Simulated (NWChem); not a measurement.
Run report: AlO, energy and gradient calculation

The run: energy and gradient calculation of AlO (oxoaluminum), multiplicity 2, SMILES [O]=[Al]. Method and program: B3LYP/6-31G*, UKS (NWChem 7.3.0).

The geometry comes from this level: PBE0-D4/def2-TZVP.

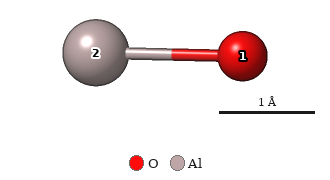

Fig. 1: The structure (ball-and-stick view, seen at a tilt; atoms are numbered from 1 in the order of the input). Sticks mark near contacts.

**Key numbers**

| quantity | value |
| --- | --- |
| outcome | converged |
| total energy | −317.607714 hartree |
| basis functions | 32 |
| largest force | 0.721 eV/Å |
| ⟨S²⟩ | 0.757 |
| dipole moment | 3.56 D |
| hardware | 1 thread of Intel Xeon @ 2.50GHz (Skylake/Cascade Lake), 12 GiB of memory available, shared host |
| wall time | 13 s |
| peak memory | 0.11 GiB |

**The input**
```python
from ase.io import read
from ase.calculators.nwchem import NWChem

atoms = read('struct.xyz')

calc = NWChem(
    label='struct',
    theory='dft',
    memory='2200 mb',
    basis='6-31G*',
    basispar='spherical bse',
    dft={'xc': 'b3lyp', 'mult': '2', 'grid': 'xfine', 'convergence': 'energy 1e-08', 'iterations': '100', 'mulliken': None},
)
atoms.calc = calc

forces = atoms.get_forces()
print(f"energy = {atoms.get_potential_energy():.6f} eV")
print("forces (eV/A):")
for s, f in zip(atoms.symbols, forces):
    print(f"{s:2s} {f[0]:10.5f} {f[1]:10.5f} {f[2]:10.5f}")
```

**File struct.xyz**
```
2

O      0.000000     0.000000    -0.024920
Al     0.000000     0.000000     1.594970
```

**File struct.nwi**
```
title "struct"

permanent_dir struct

scratch_dir struct

start struct

geometry units angstrom nocenter noautosym noautoz
  O  0.0000000000000000e+00 0.0000000000000000e+00 -2.4920000000000001e-02
  Al 0.0000000000000000e+00 0.0000000000000000e+00 1.5949700000000000e+00
end

memory 2200 mb

basis spherical bse noprint
   * library 6-31G*
end

dft
  xc b3lyp
  mult 2
  grid xfine
  convergence energy 1e-08
  iterations 100
  mulliken
end

task dft gradient
```

Launch command:
```bash
export ASE_NWCHEM_COMMAND="nwchem PREFIX.nwi > PREFIX.nwo"
python run.py
```

**Log**
```
energy = -8642.546122 eV
forces (eV/A):
O    -0.00000   -0.00000   -0.72135
Al    0.00000    0.00000    0.72135
```
